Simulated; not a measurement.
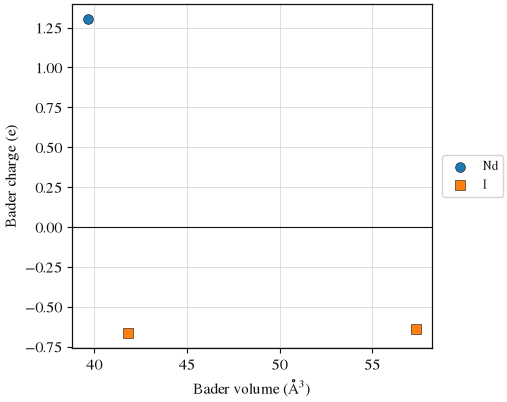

Source: calculation with the program.

Bader charges of the atoms (positive: electrons lost), against the volumes of their basins.

Input of the run:

```
crystal:
  lattice:
    - [2.376257, 4.003891, 0.073229]
    - [-2.475677, 4.061291, 0.085087]
    - [-0.018423, 0.142003, 7.133841]
  atoms:
    - { symbol: I, position: [0.926997, 0.069316, 0.020219] }
    - { symbol: Nd, position: [0.328976, 0.307436, 0.263762] }
    - { symbol: I, position: [0.603466, 0.698779, 0.806898] }
kpoints:
  mp_grid: { grid: [5, 4, 3], shift: [0.0, 0.0, 0.5] }
magnetization:
  spin_polarized: false
scf:
  occupations: { method: gaussian, width: 0.0586 }
  lower_state_search: "off"
  max_iter: 200
hamiltonian:
  pseudopotentials: { kind: paw }
  xc: pbe
basis:
  ecutwfc: 420
  fft_grid_basis: typed
output:
  forces: true
  stress: true
  eigenvalues: true
  bader: true
  populations: true
  elf: true
  write_potential: true
  volumetric_format: npy
  dos:
    e_range: [-12, 8]
    de: 0.05
    projected: { site_lists: { I: [I], Nd: [Nd] } }
checkpoint:
  read: saved_state
```

What are the charges by element?

The Bader charges are Nd +1.30 e and I −0.65 e. Electrons move from Nd to I, 1.3 e a cell.

Which atoms take the most room?

I has the largest basins, 49.6 Å³ on average, and Nd the smallest, 39.7 Å³.

The open f shell carries no moment in this run, so this isn't likely the ground state. This magnetic state lies 851 meV an atom above the lowest one found. The atoms aren't at rest in this cell (largest force 2.9 eV/Å), so the relaxed material can differ. Spin-orbit coupling is left out, which matters for Nd.

Time and hardware: the run behind this (3 atoms in its input) took 5.1 min of wall time on one thread (processor not recorded). The program was a development build.
